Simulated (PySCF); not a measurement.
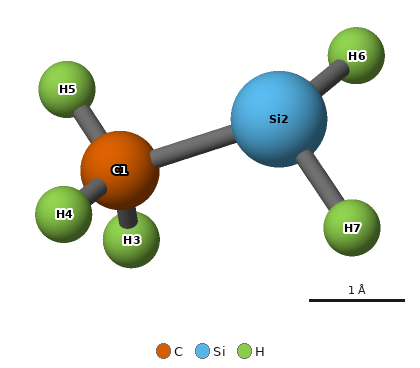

Fig. 1: The structure (ball-and-stick view, seen at a tilt; atoms are numbered from 1 in the order of the input).

Single-point calculation of CH5Si

The run: single-point calculation of CH5Si, multiplicity 4, SMILES C[SiH2]. Method and program: RPA (PBE)/STO-3G, UKS (PySCF 2.14.0).

The geometry is that of the parent species in another charge or spin state. The geometry comes from this level: PBE0-D4/def2-TZVP.

**Input (run.py)**
```python
from pyscf import gto, dft
from pyscf.gw.urpa import URPA

mol = gto.Mole()
mol.atom = '''
C       -0.122600      -0.803200       0.095200
Si       0.176200       1.034800       0.314000
H       -0.204800      -1.054900      -0.966600
H        0.699200      -1.383300       0.519500
H       -1.047100      -1.107700       0.589500
H       -0.951500       1.846400      -0.225700
H        1.450600       1.468000      -0.326000
'''
mol.max_memory = 1860
mol.charge = 0
mol.spin = 3
mol.verbose = 3
mol.basis = 'sto-3g'
mol.build()

mf = dft.UKS(mol, xc='pbe')
mf.conv_tol = 1e-10
mf.grids.level = 5
mf.kernel()
if not mf.converged:
    mf = mf.newton().run(mf.mo_coeff, mf.mo_occ)

rpa = URPA(mf, frozen=6)
rpa.kernel()
e_exx = mf.to_hf().energy_tot(mf.make_rdm1())
energy = e_exx + rpa.e_corr
print('Final energy', energy)
```

Machine: 1 thread of Intel Xeon @ 2.50GHz (Skylake/Cascade Lake), 16 GiB of memory available, shared host.

Run as:
```bash
OMP_NUM_THREADS=1 python run.py
```

**Log**
```
WARN: HOMO 0.17773918864991 >= LUMO -0.314410780818756

WARN: HOMO 0.23030262146766 >= LUMO -0.0753782341216082

WARN: HOMO 0.263399054039167 >= LUMO -0.165136752263175

WARN: HOMO 0.26179481782432 >= LUMO -0.160434310304658

WARN: HOMO 0.258801485976147 >= LUMO -0.168193852701317

WARN: HOMO 0.255848874671896 >= LUMO -0.164419251275278

WARN: HOMO 0.255840498160043 >= LUMO -0.167872977431084

WARN: HOMO 0.257197432749919 >= LUMO -0.169067568827966

WARN: HOMO 0.25520853240283 >= LUMO -0.166860514938121

WARN: HOMO 0.25395394596564 >= LUMO -0.16581026465999

WARN: HOMO 0.254182153703082 >= LUMO -0.165131966301791

WARN: HOMO 0.254040595833297 >= LUMO -0.164857181683211

WARN: HOMO 0.253948179519351 >= LUMO -0.164822313412467

WARN: HOMO 0.253943028312515 >= LUMO -0.164819021226962

WARN: HOMO 0.253943549016202 >= LUMO -0.164820142109993

WARN: HOMO 0.253943269951206 >= LUMO -0.164818252096136

WARN: HOMO 0.25394267513981 >= LUMO -0.164817091189601

WARN: HOMO 0.253942682910608 >= LUMO -0.16481714578822

WARN: HOMO 0.253942698741001 >= LUMO -0.164817107193805

converged SCF energy = -326.025924348589  <S^2> = 3.7516639  2S+1 = 4.0008319
E(URPA) = -325.436558757917  E_corr = -0.196925669091748  E_hf = -325.239633088825
Final energy -325.58579239781
```

**Results in brief**

| quantity | value |
| --- | --- |
| outcome | converged |
| total energy | −325.585792 hartree |
| SCF energy | −326.025924 hartree |
| correlation energy | −0.196926 hartree |
| basis functions | 19 |
| ⟨S²⟩ | 3.752 |
| wall time | 11 s |
| peak memory | 0.21 GiB |
